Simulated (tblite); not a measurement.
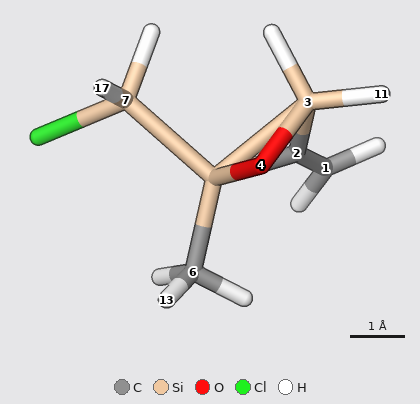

Fig. 1: The structure as given in the input (stick view, seen at a tilt; atoms are numbered from 1 in the order of the input).

## Geometry relaxation, with input and output: C3H9ClOSi3 (part 1 of 2)

The run: geometry relaxation of C3H9ClOSi3. Method and program: GFN2-xTB geometry optimisation, gas phase (tblite 0.8.0).

It belongs to a series of runs on one base structure; here: SiH2 inserted into a Si-Cl bond.

The program's output
```
step      E/eV     max force
  0    -675.80539    3.318
  1    -676.14424    1.666
  2    -676.28559    1.819
  3    -676.37051    0.872
  4    -676.47358    1.023
  5    -676.56612    1.049
  6    -676.60996    0.565
  7    -676.63813    0.449
  8    -676.66100    0.438
  9    -676.68310    0.370
 10    -676.70362    0.337
 11    -676.71953    0.280
 12    -676.73249    0.244
 13    -676.74378    0.262
 14    -676.75318    0.235
 15    -676.76083    0.187
 16    -676.76768    0.249
 17    -676.77485    0.302
 18    -676.78379    0.293
 19    -676.79558    0.373
 20    -676.81117    0.421
 21    -676.82979    0.374
 22    -676.84651    0.327
 23    -676.85925    0.309
 24    -676.87159    0.242
 25    -676.88217    0.301
 26    -676.89032    0.231
 27    -676.89730    0.230
 28    -676.90361    0.179
 29    -676.91057    0.252
 30    -676.91873    0.300
 31    -676.92894    0.264
 32    -676.93806    0.224
 33    -676.94407    0.198
 34    -676.94745    0.153
 35    -676.95084    0.141
 36    -676.95338    0.106
 37    -676.95518    0.120
 38    -676.95687    0.111
 39    -676.95922    0.139
 40    -676.96230    0.143
 41    -676.96560    0.128
 42    -676.96822    0.120
 43    -676.97001    0.095
 44    -676.97137    0.091
 45    -676.97264    0.081
 46    -676.97436    0.144
 47    -676.97667    0.135
 48    -676.97892    0.137
 49    -676.98158    0.148
 50    -676.98403    0.137
 51    -676.98606    0.101
 52    -676.98759    0.095
 53    -676.98896    0.081
 54    -676.99034    0.090
 55    -676.99169    0.082
 56    -676.99303    0.094
 57    -676.99440    0.096
 58    -676.99569    0.087
 59    -676.99672    0.085
 60    -676.99754    0.065
 61    -676.99836    0.074
 62    -676.99925    0.078
 63    -677.00017    0.074
 64    -677.00107    0.087
 65    -677.00187    0.069
 66    -677.00257    0.066
 67    -677.00316    0.069
 68    -677.00368    0.065
 69    -677.00414    0.040
 70    -677.00446    0.033
 71    -677.00465    0.030
 72    -677.00480    0.029
 73    -677.00495    0.036
 74    -677.00510    0.029
 75    -677.00523    0.027
 76    -677.00534    0.027
 77    -677.00547    0.037
 78    -677.00567    0.051
 79    -677.00600    0.059
 80    -677.00643    0.053
 81    -677.00683    0.055
 82    -677.00715    0.046
 83    -677.00749    0.049
 84    -677.00796    0.065
 85    -677.00853    0.067
 86    -677.00900    0.048
 87    -677.00923    0.030
 88    -677.00935    0.028
 89    -677.00948    0.029
 90    -677.00966    0.036
 91    -677.00985    0.031
 92    -677.00999    0.035
 93    -677.01009    0.033
 94    -677.01018    0.026
 95    -677.01027    0.025
 96    -677.01034    0.020
 97    -677.01039    0.015
 98    -677.01042    0.013
 99    -677.01045    0.021
100    -677.01049    0.019
101    -677.01052    0.025
102    -677.01054    0.006
```

Trajectory as extended XYZ (Å, eV, eV/Å), 13 of the 103 frames kept, from step=0 to step=102
```
17
Properties=species:S:1:pos:R:3:forces:R:3 step=0 energy=-675.80539
C    -2.3349   -0.7555    0.1679   -0.1070  -0.0640   0.0940
C    -1.3317    0.0005   -0.2327   -1.0810  -0.6740   1.3430
Si   -0.9392    1.6021   -0.9864   -0.5330   2.1870  -2.4370
O     0.4695    0.9046   -1.6710   -1.0420   0.1300   2.2270
Si    0.5088   -0.1119   -0.2427    0.9800  -1.0370  -1.6300
C     1.0125   -1.8492   -0.5884   -0.2160  -1.8150   0.0740
Si    1.5862    0.9786    1.3452    1.4380   0.4170   1.2790
Cl    2.5480   -0.3073    2.6918   -0.5100   0.6880  -0.6350
H    -3.3799   -0.4705    0.0804    0.2330  -0.1040  -0.0610
H    -2.1144   -1.7175    0.6131   -0.2800  -0.0240  -0.0130
H    -1.8873    2.0839   -1.9876    0.2960  -0.0320  -0.0880
H    -0.6285    2.6559   -0.0121    0.0510  -0.1230  -0.1710
H     1.9433   -1.9454   -1.1450   -0.2230  -0.1410   0.1460
H     1.0761   -2.4466    0.3583    0.1740   0.6330  -0.8610
H     0.1795   -2.3086   -1.1562    0.7040   0.0190   0.0560
H     0.6656    1.8722    2.0542    0.1760   0.0160   0.3050
H     2.6194    1.8267    0.7013   -0.0600  -0.0780   0.3720
17
Properties=species:S:1:pos:R:3:forces:R:3 step=8 energy=-676.66100
C    -2.3451   -0.7472    0.2039    0.1830   0.2390  -0.0090
C    -1.3465    0.0786   -0.0682   -0.4000  -0.1700  -0.0570
Si   -1.0798    1.6741   -1.0575    0.1780   0.0460   0.1410
O     0.3965    0.9903   -1.4665   -0.2500  -0.0850  -0.0840
Si    0.5229   -0.1683   -0.2520    0.1310  -0.0840  -0.1360
C     1.0176   -1.9547   -0.6484    0.0300   0.1010  -0.0930
Si    1.6453    1.0061    1.3507    0.1740  -0.0690   0.1520
Cl    2.5248   -0.2440    2.6785    0.0220   0.0510   0.0040
H    -3.3769   -0.4880    0.0615   -0.2480   0.1200  -0.0690
H    -2.1772   -1.7276    0.6135    0.0650  -0.1420   0.1150
H    -1.9040    2.1311   -2.1720    0.2530  -0.1950   0.0850
H    -0.6453    2.6874   -0.0872   -0.3100   0.1900  -0.1880
H     1.9663   -2.0494   -1.1698   -0.0970   0.0670  -0.0110
H     1.1209   -2.4586    0.3078   -0.0300  -0.1070  -0.0810
H     0.2445   -2.4503   -1.2300    0.1200  -0.0580   0.0280
H     0.7439    1.8606    2.1338    0.0860   0.0350   0.0910
H     2.6849    1.8719    0.7918    0.0930   0.0620   0.1090
17
Properties=species:S:1:pos:R:3:forces:R:3 step=17 energy=-676.77485
C    -2.3870   -0.7307    0.2219    0.1100   0.1240   0.0860
C    -1.3732    0.0793   -0.0352   -0.1660   0.0620  -0.0390
Si   -1.0987    1.6734   -1.0373    0.0650  -0.0040   0.0260
O     0.3535    0.9558   -1.4536    0.0070   0.1220   0.0940
Si    0.5099   -0.1915   -0.2347    0.0320   0.0270   0.0660
C     1.0242   -1.9700   -0.6833    0.0000   0.1740  -0.0040
Si    1.6919    0.9955    1.3598    0.0440  -0.1080   0.0990
Cl    2.5688   -0.2427    2.7086    0.0130  -0.0250  -0.0520
H    -3.4210   -0.4690    0.0664   -0.0700   0.1270  -0.0510
H    -2.2286   -1.7072    0.6482    0.0210  -0.1410   0.0580
H    -1.8087    2.0302   -2.2496   -0.0050  -0.1100  -0.0430
H    -0.8240    2.8396   -0.1730   -0.0740  -0.2370  -0.1720
H     1.9755   -2.0097   -1.2074   -0.0650   0.0210   0.0200
H     1.1391   -2.5025    0.2568    0.0270  -0.0720  -0.0810
H     0.2796   -2.4903   -1.2818    0.0620   0.0780   0.0270
H     0.8379    1.8568    2.1904   -0.0400   0.0100   0.0070
H     2.7539    1.8950    0.8940    0.0390  -0.0480  -0.0410
17
Properties=species:S:1:pos:R:3:forces:R:3 step=26 energy=-676.89032
C    -2.4622   -0.6636    0.3007    0.2060   0.0480  -0.0900
C    -1.4121    0.0801   -0.0086   -0.0710   0.0440  -0.1180
Si   -1.1352    1.5853   -1.1370    0.0640   0.0860   0.0890
O     0.4204    1.0219   -1.2773   -0.0750  -0.0150   0.0280
Si    0.4881   -0.1705   -0.0795    0.0100  -0.0790  -0.1150
C     1.0415   -1.8847   -0.7107   -0.0080   0.1340  -0.0570
Si    1.7761    0.9350    1.4744   -0.0460  -0.1230  -0.0300
Cl    2.6943   -0.3652    2.7301   -0.0620   0.0220   0.0200
H    -3.4729   -0.3411    0.0929    0.0140  -0.0700   0.0030
H    -2.3430   -1.6341    0.7559   -0.1280  -0.0210   0.1910
H    -1.7278    1.6793   -2.4606    0.0060  -0.0980   0.0140
H    -1.1488    2.8539   -0.4048    0.0380  -0.0780  -0.0680
H     1.9765   -1.7956   -1.2598   -0.0560  -0.0490   0.0180
H     1.2047   -2.5730    0.1150   -0.0100   0.1190  -0.0210
H     0.3006   -2.3284   -1.3716    0.0490   0.0250  -0.0070
H     0.9315    1.8355    2.2630    0.0250   0.0440   0.1850
H     2.8613    1.7772    0.9678    0.0450   0.0100  -0.0440
17
Properties=species:S:1:pos:R:3:forces:R:3 step=34 energy=-676.94745
C    -2.5041   -0.6283    0.3532    0.0870   0.1060   0.0530
C    -1.4400    0.0512   -0.0426   -0.0130   0.0230   0.0470
Si   -1.1629    1.5203   -1.2211    0.0820  -0.1010   0.0770
O     0.4401    1.1186   -1.1598   -0.0470  -0.0530   0.0250
Si    0.4695   -0.1322   -0.0184    0.0710  -0.0560  -0.1230
C     1.0553   -1.7833   -0.7808    0.0140   0.0500   0.0010
Si    1.8052    0.8886    1.5628   -0.0380  -0.1270  -0.0420
Cl    2.7246   -0.4552    2.7752   -0.0750  -0.0300  -0.0020
H    -3.4974   -0.2961    0.0895   -0.0710  -0.0450  -0.0120
H    -2.4621   -1.5153    0.9705    0.0840   0.0240  -0.0090
H    -1.6435    1.3325   -2.5772   -0.0370   0.0600  -0.0580
H    -1.3352    2.8383   -0.6191   -0.0190  -0.0540  -0.0760
H     1.9914   -1.6600   -1.3217   -0.0610   0.0440   0.0250
H     1.2315   -2.5134    0.0035   -0.0180   0.0200   0.0140
H     0.3259   -2.2057   -1.4694    0.0290   0.0670   0.0340
H     1.0719    1.8008    2.4490    0.0290   0.0240   0.0420
H     2.9228    1.6514    0.9966   -0.0160   0.0480   0.0050
17
Properties=species:S:1:pos:R:3:forces:R:3 step=42 energy=-676.96822
C    -2.5086   -0.5857    0.4133    0.0500  -0.0660  -0.0250
C    -1.4459    0.0629   -0.0305   -0.0180   0.0100  -0.0020
Si   -1.1738    1.4673   -1.2800    0.0740  -0.0920   0.0190
O     0.4377    1.1231   -1.1421   -0.0490   0.0560  -0.0140
Si    0.4637   -0.1149    0.0073   -0.0030   0.0430  -0.0480
C     1.0670   -1.7267   -0.8059   -0.0390   0.0200  -0.0060
Si    1.8126    0.8430    1.6073    0.0060   0.0050   0.0110
Cl    2.6795   -0.5542    2.7992   -0.0490  -0.0060  -0.0620
H    -3.5067   -0.3023    0.1065    0.0080  -0.0020   0.0760
H    -2.4465   -1.4347    1.0803    0.0080   0.0300   0.0220
H    -1.6063    1.2130   -2.6413   -0.0220  -0.0040  -0.0790
H    -1.4437    2.8039   -0.7813    0.0230   0.0680   0.0140
H     1.9956   -1.5630   -1.3475   -0.0110  -0.0150   0.0680
H     1.2383   -2.4861   -0.0511    0.0650  -0.0270   0.0060
H     0.3407   -2.1198   -1.5116   -0.0250   0.0090  -0.0220
H     1.1683    1.7750    2.5400   -0.0630   0.0020   0.0210
H     2.9212    1.6113    1.0276    0.0450  -0.0300   0.0220
17
Properties=species:S:1:pos:R:3:forces:R:3 step=51 energy=-676.98606
C    -2.4765   -0.5805    0.4662    0.0220   0.0160   0.0100
C    -1.4446    0.0694   -0.0453   -0.0600   0.0450  -0.0100
Si   -1.1961    1.4457   -1.3370    0.0810  -0.0600  -0.0070
O     0.4244    1.1361   -1.1863   -0.0580   0.0260   0.0390
Si    0.4647   -0.0738   -0.0129   -0.0250   0.0010  -0.0160
C     1.0636   -1.6952   -0.8072    0.0440   0.0080  -0.0350
Si    1.7932    0.8457    1.6216    0.0150  -0.0650   0.0100
Cl    2.5633   -0.6541    2.7517   -0.0060  -0.0120  -0.0120
H    -3.4964   -0.3389    0.1953    0.0400   0.0070   0.0330
H    -2.3647   -1.3839    1.1830    0.0130   0.0290  -0.0340
H    -1.5932    1.1780   -2.7090   -0.0380  -0.0410  -0.0140
H    -1.4609    2.8046   -0.8902   -0.0070   0.0030   0.0340
H     1.9990   -1.5126   -1.3267    0.0420  -0.0260  -0.0690
H     1.2496   -2.4737   -0.0752   -0.0530   0.0400   0.0680
H     0.3458   -2.0736   -1.5302    0.0160  -0.0100  -0.0090
H     1.1677    1.7459    2.5968   -0.0470   0.0290  -0.0190
H     2.9541    1.5728    1.0955    0.0230   0.0120   0.0310
17
Properties=species:S:1:pos:R:3:forces:R:3 step=60 energy=-676.99754
C    -2.4497   -0.5629    0.5024    0.0260   0.0290   0.0260
C    -1.4438    0.0818   -0.0638   -0.0090   0.0280  -0.0050
Si   -1.2077    1.4396   -1.3772    0.0090  -0.0270   0.0130
O     0.4159    1.1615   -1.2124   -0.0300   0.0460  -0.0090
Si    0.4666   -0.0460   -0.0427    0.0150   0.0150  -0.0600
C     1.0761   -1.6670   -0.8260    0.0170  -0.0520   0.0000
Si    1.7796    0.8293    1.6268   -0.0060  -0.0440  -0.0070
Cl    2.4808   -0.7314    2.7177   -0.0100   0.0070   0.0240
H    -3.4863   -0.3471    0.2780    0.0570   0.0290  -0.0120
H    -2.2869   -1.3417    1.2347   -0.0250  -0.0150  -0.0020
H    -1.6077    1.1239   -2.7403   -0.0150   0.0010   0.0290
H    -1.4762    2.8005   -0.9354   -0.0270  -0.0170  -0.0150
H     2.0220   -1.5217   -1.3394    0.0230   0.0260   0.0090
H     1.2302   -2.4178   -0.0586    0.0100  -0.0360   0.0100
H     0.3681   -2.0636   -1.5480   -0.0250   0.0000  -0.0070
H     1.1332    1.7270    2.5912   -0.0330  -0.0020   0.0150
H     2.9787    1.5476    1.1833    0.0230   0.0110  -0.0090
```

Cost: the GFN2-xTB geometry optimisation behind this (17 atoms in its input) needed 2.1 s of wall time on one thread of Arm Neoverse N1, with a peak memory of 0.18 GiB. The host was shared with other jobs.
